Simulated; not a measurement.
**Molecular dynamics, with input and output: BH4ClO2 (part 1 of 5)**

The run: molecular dynamics of BH4ClO2. Method and program: RKS PBE0-D4/6-31G*.

It belongs to a series of runs on one base structure; here: dynamics from the highest image of the converged band. Figures and captions count atoms from 1; the log counts them from 0 in places.

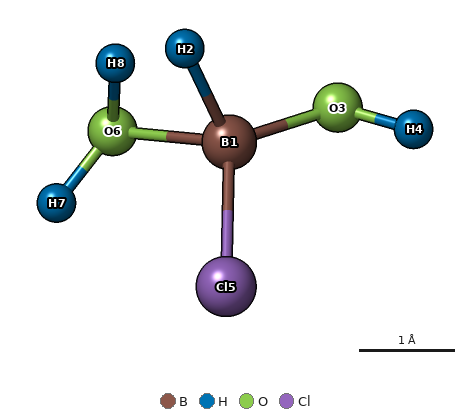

Fig. 1: The starting structure (ball-and-stick view, seen at a tilt; atoms are numbered from 1 in the order of the input). Bond lengths as drawn: B–Cl 1.83 Å, B–H 1.37 Å, B–O 1.37 to 1.54 Å and H–O 0.96 to 1.24 Å.

### Input file
```yaml
crystal:
  periodic: [false, false, false]
  atoms:
    - { symbol: B, position_ang: [0.010612, 0.251749, 0.052517] }
    - { symbol: H, position_ang: [-0.068678, -0.299974, 1.30931] }
    - { symbol: O, position_ang: [1.233345, 0.061694, -0.532691] }
    - { symbol: H, position_ang: [1.275213, -0.754828, -1.04226] }
    - { symbol: Cl, position_ang: [-1.512622, -0.301152, -0.791198] }
    - { symbol: O, position_ang: [-0.109914, 1.687185, 0.608958] }
    - { symbol: H, position_ang: [-0.999622, 2.031235, 0.427566] }
    - { symbol: H, position_ang: [-0.177033, 0.748491, 1.414301] }
basis:
  gaussian: { orbitals: "6-31G*" }
hamiltonian:
  xc: pbe0
  dispersion: d4
md:
  timestep: 0.5
  n_steps: 118
  ensemble: nve
  temperature: 300.0
  initial_velocities: maxwell_boltzmann
  seed: 10315
```

Run on 2 threads of AMD EPYC 7571, 12 GiB of memory available, shared host.

Launch command:
```bash
dft run input.yaml --threads 2 --pin off --max-ram 3072MiB --backend cpu --events-out ev --progress --plain --runs-dir out
```

### The program's output
```
Engine: dft, x86_64-unknown-linux-gnu
Functional definition: PBE0
  parameter a = 0.25
  parameter kappa = 0.804
  parameter beta = 0.06672455060314922
  exchange = (1 - a)*pbe_x(kappa = kappa, mu = beta*pi^2/3) + a*exact_x
  correlation = pbe_c(beta = beta)
766 factors; integrals over basis functions are off by at most 4.6e-4 eV
mean field evaluation 1: about -17344.0085 eV, gradient 5.5e1 eV
mean field evaluation 2: about -17336.8512 eV, gradient 8.4e1 eV
mean field evaluation 4: about -17349.0265 eV, gradient 1.6e0 eV
mean field evaluation 8: about -17349.0482 eV, gradient 1.8e-1 eV
mean field evaluation 16: about -17349.0482 eV, gradient 9.9e-6 eV
mean field -17349.04824512 eV, -637.5657634008 hartree, gradient 9.9e-6 eV, S^2 0.000000; 0 other end points of the search recorded, 0 dependent functions left out
the calculation of the forces begins
reference -17349.04826180 eV, -637.5657640137 hartree; 21, 21 occupied and 51, 51 virtual orbitals, 766 factors
md step     0: t =     0.00 fs  T =   300.0 K  F+E_penalty+E_count = -17349.15809851 eV  E_kin = 0.232668 eV  conserved = -17348.92543051 eV  (26 SCF iters)
these checks for a lower state are left out or cut short: starts, cluster_reference, orbital_swaps, neighbouring_geometries, increment
766 factors; integrals over basis functions are off by at most 4.5e-4 eV
mean field -17349.04043201 eV, -637.5654762746 hartree, gradient 7.5e-6 eV, S^2 0.000000; 0 other end points of the search recorded, 0 dependent functions left out
the calculation of the forces begins
reference -17349.04044874 eV, -637.5654768890 hartree; 21, 21 occupied and 51, 51 virtual orbitals, 766 factors
md step     1: t =     0.50 fs  T =   290.1 K  F+E_penalty+E_count = -17349.15008540 eV  E_kin = 0.225028 eV  conserved = -17348.92505778 eV  (31 SCF iters, 3 dispersion substeps)
[... from here on the SCF iterations and repeated set-up lines of each step are left out, up to the last step ...]
md step     2: t =     1.00 fs  T =   264.1 K  F+E_penalty+E_count = -17349.12929202 eV  E_kin = 0.204852 eV  conserved = -17348.92443986 eV  (31 SCF iters, 3 dispersion substeps)
md step     3: t =     1.50 fs  T =   233.7 K  F+E_penalty+E_count = -17349.10509074 eV  E_kin = 0.181235 eV  conserved = -17348.92385619 eV  (30 SCF iters, 3 dispersion substeps)
md step     4: t =     2.00 fs  T =   210.4 K  F+E_penalty+E_count = -17349.08666450 eV  E_kin = 0.163188 eV  conserved = -17348.92347688 eV  (30 SCF iters, 3 dispersion substeps)
md step     5: t =     2.50 fs  T =   202.1 K  F+E_penalty+E_count = -17349.08012409 eV  E_kin = 0.156747 eV  conserved = -17348.92337737 eV  (30 SCF iters, 3 dispersion substeps)
md step     6: t =     3.00 fs  T =   210.9 K  F+E_penalty+E_count = -17349.08716236 eV  E_kin = 0.163594 eV  conserved = -17348.92356873 eV  (30 SCF iters, 3 dispersion substeps)
md step     7: t =     3.50 fs  T =   233.2 K  F+E_penalty+E_count = -17349.10486316 eV  E_kin = 0.180858 eV  conserved = -17348.92400500 eV  (30 SCF iters, 3 dispersion substeps)
md step     8: t =     4.00 fs  T =   260.4 K  F+E_penalty+E_count = -17349.12654805 eV  E_kin = 0.201987 eV  conserved = -17348.92456069 eV  (30 SCF iters, 3 dispersion substeps)
md step     9: t =     4.50 fs  T =   282.3 K  F+E_penalty+E_count = -17349.14394009 eV  E_kin = 0.218935 eV  conserved = -17348.92500519 eV  (29 SCF iters, 3 dispersion substeps)
md step    10: t =     5.00 fs  T =   291.2 K  F+E_penalty+E_count = -17349.15089054 eV  E_kin = 0.225849 eV  conserved = -17348.92504118 eV  (29 SCF iters, 3 dispersion substeps)
md step    11: t =     5.50 fs  T =   288.0 K  F+E_penalty+E_count = -17349.14784444 eV  E_kin = 0.223352 eV  conserved = -17348.92449284 eV  (29 SCF iters, 3 dispersion substeps)
md step    12: t =     6.00 fs  T =   284.3 K  F+E_penalty+E_count = -17349.14409563 eV  E_kin = 0.220511 eV  conserved = -17348.92358473 eV  (29 SCF iters, 3 dispersion substeps)
md step    13: t =     6.50 fs  T =   297.8 K  F+E_penalty+E_count = -17349.15396237 eV  E_kin = 0.231000 eV  conserved = -17348.92296192 eV  (29 SCF iters, 3 dispersion substeps)
md step    14: t =     7.00 fs  T =   340.3 K  F+E_penalty+E_count = -17349.18709102 eV  E_kin = 0.263924 eV  conserved = -17348.92316666 eV  (29 SCF iters, 3 dispersion substeps)
md step    15: t =     7.50 fs  T =   408.1 K  F+E_penalty+E_count = -17349.24054181 eV  E_kin = 0.316487 eV  conserved = -17348.92405447 eV  (29 SCF iters, 3 dispersion substeps)
md step    16: t =     8.00 fs  T =   484.8 K  F+E_penalty+E_count = -17349.30091823 eV  E_kin = 0.375973 eV  conserved = -17348.92494553 eV  (29 SCF iters, 3 dispersion substeps)
md step    17: t =     8.50 fs  T =   553.3 K  F+E_penalty+E_count = -17349.35440581 eV  E_kin = 0.429101 eV  conserved = -17348.92530462 eV  (25 SCF iters, 3 dispersion substeps)
md step    18: t =     9.00 fs  T =   605.8 K  F+E_penalty+E_count = -17349.39490762 eV  E_kin = 0.469828 eV  conserved = -17348.92507996 eV  (28 SCF iters, 3 dispersion substeps)
md step    19: t =     9.50 fs  T =   645.6 K  F+E_penalty+E_count = -17349.42523681 eV  E_kin = 0.500698 eV  conserved = -17348.92453922 eV  (29 SCF iters, 3 dispersion substeps)
md step    20: t =    10.00 fs  T =   682.6 K  F+E_penalty+E_count = -17349.45337610 eV  E_kin = 0.529381 eV  conserved = -17348.92399531 eV  (29 SCF iters, 3 dispersion substeps)
md step    21: t =    10.50 fs  T =   727.3 K  F+E_penalty+E_count = -17349.48772315 eV  E_kin = 0.564060 eV  conserved = -17348.92366337 eV  (29 SCF iters, 3 dispersion substeps)
md step    22: t =    11.00 fs  T =   786.5 K  F+E_penalty+E_count = -17349.53364035 eV  E_kin = 0.610000 eV  conserved = -17348.92364046 eV  (29 SCF iters, 3 dispersion substeps)
md step    23: t =    11.50 fs  T =   861.2 K  F+E_penalty+E_count = -17349.59180701 eV  E_kin = 0.667876 eV  conserved = -17348.92393145 eV  (29 SCF iters, 3 dispersion substeps)
md step    24: t =    12.00 fs  T =   945.9 K  F+E_penalty+E_count = -17349.65807251 eV  E_kin = 0.733599 eV  conserved = -17348.92447368 eV  (29 SCF iters, 3 dispersion substeps)
md step    25: t =    12.50 fs  T =  1030.6 K  F+E_penalty+E_count = -17349.72446662 eV  E_kin = 0.799327 eV  conserved = -17348.92513943 eV  (28 SCF iters, 3 dispersion substeps)
md step    26: t =    13.00 fs  T =  1103.2 K  F+E_penalty+E_count = -17349.78131747 eV  E_kin = 0.855599 eV  conserved = -17348.92571853 eV  (28 SCF iters, 3 dispersion substeps)
md step    27: t =    13.50 fs  T =  1153.6 K  F+E_penalty+E_count = -17349.82063928 eV  E_kin = 0.894711 eV  conserved = -17348.92592804 eV  (28 SCF iters, 3 dispersion substeps)
md step    28: t =    14.00 fs  T =  1179.6 K  F+E_penalty+E_count = -17349.84042637 eV  E_kin = 0.914886 eV  conserved = -17348.92553994 eV  (28 SCF iters, 3 dispersion substeps)
md step    29: t =    14.50 fs  T =  1190.2 K  F+E_penalty+E_count = -17349.84775071 eV  E_kin = 0.923108 eV  conserved = -17348.92464243 eV  (28 SCF iters, 3 dispersion substeps)
md step    30: t =    15.00 fs  T =  1203.1 K  F+E_penalty+E_count = -17349.85688854 eV  E_kin = 0.933098 eV  conserved = -17348.92379018 eV  (28 SCF iters, 3 dispersion substeps)
md step    31: t =    15.50 fs  T =  1234.1 K  F+E_penalty+E_count = -17349.88079978 eV  E_kin = 0.957146 eV  conserved = -17348.92365405 eV  (28 SCF iters, 3 dispersion substeps)
md step    32: t =    16.00 fs  T =  1285.5 K  F+E_penalty+E_count = -17349.92137439 eV  E_kin = 0.997021 eV  conserved = -17348.92435329 eV  (28 SCF iters, 3 dispersion substeps)
md step    33: t =    16.50 fs  T =  1344.1 K  F+E_penalty+E_count = -17349.96774881 eV  E_kin = 1.042429 eV  conserved = -17348.92531943 eV  (28 SCF iters, 3 dispersion substeps)
md step    34: t =    17.00 fs  T =  1390.8 K  F+E_penalty+E_count = -17350.00453336 eV  E_kin = 1.078644 eV  conserved = -17348.92588905 eV  (28 SCF iters, 3 dispersion substeps)
md step    35: t =    17.50 fs  T =  1413.1 K  F+E_penalty+E_count = -17350.02177017 eV  E_kin = 1.095944 eV  conserved = -17348.92582652 eV  (25 SCF iters, 3 dispersion substeps)
md step    36: t =    18.00 fs  T =  1410.2 K  F+E_penalty+E_count = -17350.01897027 eV  E_kin = 1.093668 eV  conserved = -17348.92530266 eV  (28 SCF iters, 3 dispersion substeps)
md step    37: t =    18.50 fs  T =  1390.4 K  F+E_penalty+E_count = -17350.00298501 eV  E_kin = 1.078360 eV  conserved = -17348.92462502 eV  (28 SCF iters, 3 dispersion substeps)
md step    38: t =    19.00 fs  T =  1366.0 K  F+E_penalty+E_count = -17349.98344496 eV  E_kin = 1.059389 eV  conserved = -17348.92405640 eV  (28 SCF iters, 3 dispersion substeps)
md step    39: t =    19.50 fs  T =  1347.2 K  F+E_penalty+E_count = -17349.96863027 eV  E_kin = 1.044866 eV  conserved = -17348.92376425 eV  (28 SCF iters, 3 dispersion substeps)
md step    40: t =    20.00 fs  T =  1339.6 K  F+E_penalty+E_count = -17349.96274938 eV  E_kin = 1.038926 eV  conserved = -17348.92382331 eV  (28 SCF iters, 3 dispersion substeps)
md step    41: t =    20.50 fs  T =  1341.6 K  F+E_penalty+E_count = -17349.96471010 eV  E_kin = 1.040491 eV  conserved = -17348.92421861 eV  (28 SCF iters, 3 dispersion substeps)
md step    42: t =    21.00 fs  T =  1345.5 K  F+E_penalty+E_count = -17349.96837735 eV  E_kin = 1.043540 eV  conserved = -17348.92483747 eV  (28 SCF iters, 3 dispersion substeps)
md step    43: t =    21.50 fs  T =  1339.6 K  F+E_penalty+E_count = -17349.96442590 eV  E_kin = 1.038966 eV  conserved = -17348.92546005 eV  (28 SCF iters, 3 dispersion substeps)
md step    44: t =    22.00 fs  T =  1312.7 K  F+E_penalty+E_count = -17349.94388138 eV  E_kin = 1.018109 eV  conserved = -17348.92577234 eV  (28 SCF iters, 3 dispersion substeps)
md step    45: t =    22.50 fs  T =  1260.4 K  F+E_penalty+E_count = -17349.90296108 eV  E_kin = 0.977484 eV  conserved = -17348.92547745 eV  (28 SCF iters, 3 dispersion substeps)
md step    46: t =    23.00 fs  T =  1189.8 K  F+E_penalty+E_count = -17349.84730895 eV  E_kin = 0.922755 eV  conserved = -17348.92455406 eV  (28 SCF iters, 3 dispersion substeps)
md step    47: t =    23.50 fs  T =  1119.6 K  F+E_penalty+E_count = -17349.79176707 eV  E_kin = 0.868281 eV  conserved = -17348.92348625 eV  (28 SCF iters, 3 dispersion substeps)
md step    48: t =    24.00 fs  T =  1069.8 K  F+E_penalty+E_count = -17349.75276869 eV  E_kin = 0.829732 eV  conserved = -17348.92303714 eV  (28 SCF iters, 3 dispersion substeps)
md step    49: t =    24.50 fs  T =  1049.0 K  F+E_penalty+E_count = -17349.73712291 eV  E_kin = 0.813580 eV  conserved = -17348.92354300 eV  (28 SCF iters, 3 dispersion substeps)
md step    50: t =    25.00 fs  T =  1047.8 K  F+E_penalty+E_count = -17349.73717630 eV  E_kin = 0.812623 eV  conserved = -17348.92455352 eV  (28 SCF iters, 3 dispersion substeps)
md step    51: t =    25.50 fs  T =  1046.9 K  F+E_penalty+E_count = -17349.73726704 eV  E_kin = 0.811939 eV  conserved = -17348.92532767 eV  (28 SCF iters, 3 dispersion substeps)
md step    52: t =    26.00 fs  T =  1030.5 K  F+E_penalty+E_count = -17349.72470801 eV  E_kin = 0.799227 eV  conserved = -17348.92548053 eV  (28 SCF iters, 3 dispersion substeps)
md step    53: t =    26.50 fs  T =   994.0 K  F+E_penalty+E_count = -17349.69599952 eV  E_kin = 0.770908 eV  conserved = -17348.92509195 eV  (25 SCF iters, 3 dispersion substeps)
md step    54: t =    27.00 fs  T =   943.5 K  F+E_penalty+E_count = -17349.65615394 eV  E_kin = 0.731708 eV  conserved = -17348.92444608 eV  (28 SCF iters, 3 dispersion substeps)
md step    55: t =    27.50 fs  T =   890.6 K  F+E_penalty+E_count = -17349.61455795 eV  E_kin = 0.690742 eV  conserved = -17348.92381586 eV  (29 SCF iters, 3 dispersion substeps)
md step    56: t =    28.00 fs  T =   847.5 K  F+E_penalty+E_count = -17349.58067907 eV  E_kin = 0.657284 eV  conserved = -17348.92339554 eV  (28 SCF iters, 3 dispersion substeps)
md step    57: t =    28.50 fs  T =   822.1 K  F+E_penalty+E_count = -17349.56088567 eV  E_kin = 0.637584 eV  conserved = -17348.92330180 eV  (29 SCF iters, 3 dispersion substeps)
md step    58: t =    29.00 fs  T =   816.2 K  F+E_penalty+E_count = -17349.55654421 eV  E_kin = 0.632974 eV  conserved = -17348.92356989 eV  (28 SCF iters, 3 dispersion substeps)
md step    59: t =    29.50 fs  T =   824.4 K  F+E_penalty+E_count = -17349.56349438 eV  E_kin = 0.639359 eV  conserved = -17348.92413553 eV  (29 SCF iters, 3 dispersion substeps)
md step    60: t =    30.00 fs  T =   836.0 K  F+E_penalty+E_count = -17349.57317695 eV  E_kin = 0.648364 eV  conserved = -17348.92481315 eV  (29 SCF iters, 3 dispersion substeps)
md step    61: t =    30.50 fs  T =   838.6 K  F+E_penalty+E_count = -17349.57567909 eV  E_kin = 0.650380 eV  conserved = -17348.92529957 eV  (29 SCF iters, 3 dispersion substeps)
md step    62: t =    31.00 fs  T =   824.2 K  F+E_penalty+E_count = -17349.56448011 eV  E_kin = 0.639215 eV  conserved = -17348.92526508 eV  (29 SCF iters, 3 dispersion substeps)
md step    63: t =    31.50 fs  T =   795.2 K  F+E_penalty+E_count = -17349.54128148 eV  E_kin = 0.616688 eV  conserved = -17348.92459384 eV  (29 SCF iters, 3 dispersion substeps)
md step    64: t =    32.00 fs  T =   765.4 K  F+E_penalty+E_count = -17349.51724582 eV  E_kin = 0.593594 eV  conserved = -17348.92365199 eV  (29 SCF iters, 3 dispersion substeps)
md step    65: t =    32.50 fs  T =   752.9 K  F+E_penalty+E_count = -17349.50708394 eV  E_kin = 0.583911 eV  conserved = -17348.92317313 eV  (29 SCF iters, 3 dispersion substeps)
md step    66: t =    33.00 fs  T =   766.7 K  F+E_penalty+E_count = -17349.51820589 eV  E_kin = 0.594604 eV  conserved = -17348.92360185 eV  (29 SCF iters, 3 dispersion substeps)
md step    67: t =    33.50 fs  T =   799.1 K  F+E_penalty+E_count = -17349.54433169 eV  E_kin = 0.619723 eV  conserved = -17348.92460918 eV  (29 SCF iters, 3 dispersion substeps)
md step    68: t =    34.00 fs  T =   831.3 K  F+E_penalty+E_count = -17349.57019384 eV  E_kin = 0.644735 eV  conserved = -17348.92545868 eV  (29 SCF iters, 3 dispersion substeps)
md step    69: t =    34.50 fs  T =   846.7 K  F+E_penalty+E_count = -17349.58233960 eV  E_kin = 0.656643 eV  conserved = -17348.92569652 eV  (29 SCF iters, 3 dispersion substeps)
md step    70: t =    35.00 fs  T =   839.3 K  F+E_penalty+E_count = -17349.57626972 eV  E_kin = 0.650914 eV  conserved = -17348.92535606 eV  (29 SCF iters, 3 dispersion substeps)
md step    71: t =    35.50 fs  T =   814.6 K  F+E_penalty+E_count = -17349.55645709 eV  E_kin = 0.631736 eV  conserved = -17348.92472126 eV  (25 SCF iters, 3 dispersion substeps)
md step    72: t =    36.00 fs  T =   784.2 K  F+E_penalty+E_count = -17349.53226533 eV  E_kin = 0.608186 eV  conserved = -17348.92407916 eV  (30 SCF iters, 3 dispersion substeps)
md step    73: t =    36.50 fs  T =   760.5 K  F+E_penalty+E_count = -17349.51347171 eV  E_kin = 0.589842 eV  conserved = -17348.92362953 eV  (29 SCF iters, 3 dispersion substeps)
md step    74: t =    37.00 fs  T =   752.4 K  F+E_penalty+E_count = -17349.50699972 eV  E_kin = 0.583512 eV  conserved = -17348.92348723 eV  (29 SCF iters, 3 dispersion substeps)
md step    75: t =    37.50 fs  T =   762.4 K  F+E_penalty+E_count = -17349.51501734 eV  E_kin = 0.591325 eV  conserved = -17348.92369250 eV  (29 SCF iters, 3 dispersion substeps)
md step    76: t =    38.00 fs  T =   786.7 K  F+E_penalty+E_count = -17349.53432107 eV  E_kin = 0.610123 eV  conserved = -17348.92419770 eV  (28 SCF iters, 3 dispersion substeps)
md step    77: t =    38.50 fs  T =   815.3 K  F+E_penalty+E_count = -17349.55718907 eV  E_kin = 0.632346 eV  conserved = -17348.92484262 eV  (28 SCF iters, 3 dispersion substeps)
md step    78: t =    39.00 fs  T =   836.4 K  F+E_penalty+E_count = -17349.57401816 eV  E_kin = 0.648670 eV  conserved = -17348.92534860 eV  (29 SCF iters, 3 dispersion substeps)
md step    79: t =    39.50 fs  T =   841.1 K  F+E_penalty+E_count = -17349.57770617 eV  E_kin = 0.652320 eV  conserved = -17348.92538658 eV  (29 SCF iters, 3 dispersion substeps)
md step    80: t =    40.00 fs  T =   830.0 K  F+E_penalty+E_count = -17349.56853549 eV  E_kin = 0.643751 eV  conserved = -17348.92478453 eV  (29 SCF iters, 3 dispersion substeps)
md step    81: t =    40.50 fs  T =   815.6 K  F+E_penalty+E_count = -17349.55636720 eV  E_kin = 0.632571 eV  conserved = -17348.92379663 eV  (29 SCF iters, 3 dispersion substeps)
md step    82: t =    41.00 fs  T =   816.6 K  F+E_penalty+E_count = -17349.55645351 eV  E_kin = 0.633360 eV  conserved = -17348.92309323 eV  (29 SCF iters, 3 dispersion substeps)
md step    83: t =    41.50 fs  T =   846.2 K  F+E_penalty+E_count = -17349.57951760 eV  E_kin = 0.656291 eV  conserved = -17348.92322620 eV  (29 SCF iters, 3 dispersion substeps)
md step    84: t =    42.00 fs  T =   902.3 K  F+E_penalty+E_count = -17349.62384296 eV  E_kin = 0.699772 eV  conserved = -17348.92407140 eV  (29 SCF iters, 3 dispersion substeps)
md step    85: t =    42.50 fs  T =   969.6 K  F+E_penalty+E_count = -17349.67700260 eV  E_kin = 0.752011 eV  conserved = -17348.92499204 eV  (29 SCF iters, 3 dispersion substeps)
md step    86: t =    43.00 fs  T =  1030.9 K  F+E_penalty+E_count = -17349.72501495 eV  E_kin = 0.799538 eV  conserved = -17348.92547692 eV  (30 SCF iters, 3 dispersion substeps)
md step    87: t =    43.50 fs  T =  1076.2 K  F+E_penalty+E_count = -17349.76007187 eV  E_kin = 0.834621 eV  conserved = -17348.92545087 eV  (29 SCF iters, 3 dispersion substeps)
```
